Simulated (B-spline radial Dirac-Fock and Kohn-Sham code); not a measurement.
Neutral Lr, P1 (6s) edge at 78.6 eV (a computed orbital energy). The calculation used the first Born approximation on oscillator strengths in a Dirac–Hartree–Slater potential with a Latter tail, continuum alone (no white lines or fine structure) (a radial B-spline solver).

Before looking at the plot, say what to expect. Its caption: Energy-differential cross section of an inner-shell edge in electron energy loss, for the beam voltage and collection angle in the key.

The spectrum shows a saw-tooth edge that is largest at threshold: 220 b/eV just above threshold, 220 b/eV at most and 0.75 b/eV 300 eV higher, for 300 kV, 5 mrad. Integrated over the first 100 eV that is 4840 b.

Here it is:

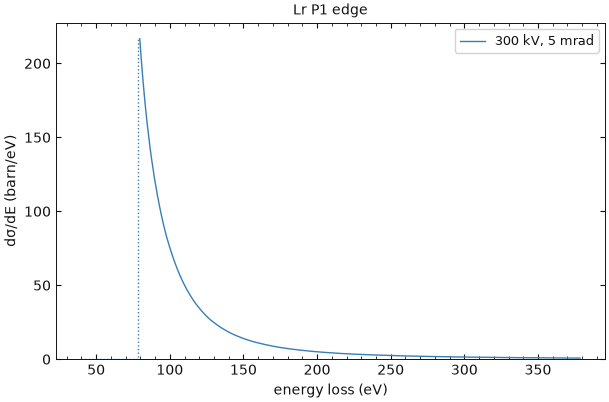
